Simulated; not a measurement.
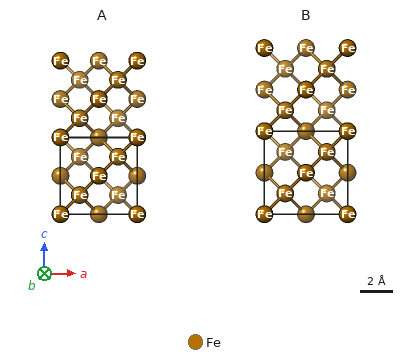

Two geometries of a crystal of Fe (a generated structure, set up in Fd-3m), drawn at one scale. One is the start of a relaxation, the other its converged end. A ball-and-stick model of the conventional cell (4 times the calculation's cell), repeated 1 × 1 × 2 with one cell outlined, seen along the b axis. Lengths and directions refer to the drawn axes.

Level of theory: DFT, PBE, PAW with the program's default frozen-core files, scalar-relativistic. Set-up: plane-wave cutoff 420 eV; k-point mesh 13 × 13 × 13; occupations fermi dirac; smearing width 0.03 eV; collinear spin; cell and atoms relaxed; force threshold 0.005 eV/Å; at most 80 steps.

**Which of the two is the end point?**

Structure A is the relaxed one. Case: cell and atoms relaxed from a first guess. After 4 accepted moves (5 points after the start) the energy has fallen by 0.647 eV per cell of the calculation. All forces vanish by symmetry, so only the cell relaxes. Pressure: −21.57 GPa at the start and 0.04 GPa at the end. The SCF was repeated once at an unchanged geometry on a basis and grid sized afresh for the cell, which shifted the energy by 3.7 meV per cell of the calculation at most. No atom moves by more than 0.005 Å relative to the cell. Cell: a = b = c 5.273 → 4.872 Å (−7.6 %). Volume −21.1 %. Among the contacts that change: Fe–Fe 2.283 → 2.110 Å. The space group stays Fd-3m (No. 227). The program noted that the starting moments weren't kept. The run took of the order of 60 core-seconds on a shared host.
